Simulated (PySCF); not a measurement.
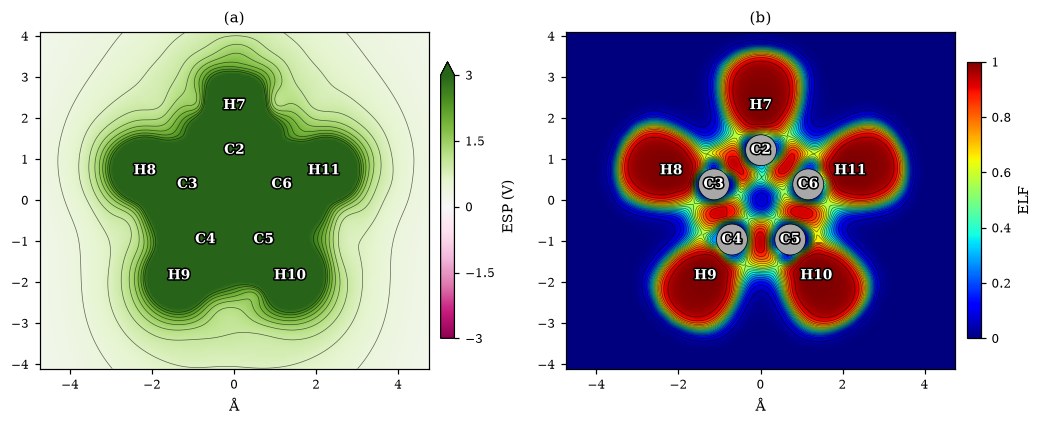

C$_{7}$H$_{5}$LuN$_{2}$ (Lu(Cp)(NC)2). (a) electrostatic potential; (b) ELF on the plane of atoms C6, C2 and H7. Grey discs cover the atomic cores in the ELF map.

Computed with RKS PBE0, Lu def2-SVP with ECP28, C def2-SVP, H def2-SVP, N def2-SVP; non-relativistic Hamiltonian with scalar-relativistic core potentials where named; density fitting in PySCF 2.14.0.

```yaml
atoms:
  - { symbol: Lu, position_ang: [0.0000, 0.0074, -0.2947] }
  - { symbol: C, position_ang: [0.0000, 1.2053, 1.9318] }
  - { symbol: C, position_ang: [-1.1497, 0.3721, 1.9430] }
  - { symbol: C, position_ang: [-0.7110, -0.9733, 1.9327] }
  - { symbol: C, position_ang: [0.7110, -0.9733, 1.9327] }
  - { symbol: C, position_ang: [1.1497, 0.3721, 1.9430] }
  - { symbol: H, position_ang: [0.0000, 2.2966, 1.9618] }
  - { symbol: H, position_ang: [-2.1876, 0.7061, 1.9465] }
  - { symbol: H, position_ang: [-1.3552, -1.8540, 1.9480] }
  - { symbol: H, position_ang: [1.3552, -1.8540, 1.9480] }
  - { symbol: H, position_ang: [2.1876, 0.7061, 1.9465] }
  - { symbol: N, position_ang: [1.8255, -0.0014, -1.4200] }
  - { symbol: C, position_ang: [2.8370, -0.0041, -2.0361] }
  - { symbol: N, position_ang: [-1.8255, -0.0014, -1.4200] }
  - { symbol: C, position_ang: [-2.8370, -0.0041, -2.0361] }
```

Q: What do the fields say about this system?

A: The section cuts through C and H sites. C–C (1.42 Å): the ELF peaks at about 0.95 between the atoms, as expected for a covalent bond. C–H (1.09 Å): the ELF climbs to about 1 towards the hydrogen, as it does in any bond to H (an ordinary covalent bond to hydrogen). The potential has no marked negative region in this plane.

Timing: the PySCF run behind this (15 atoms in its input) needed 1.8 min on 4 threads of Arm Neoverse V1. The host was shared with other jobs, which can slow a run.
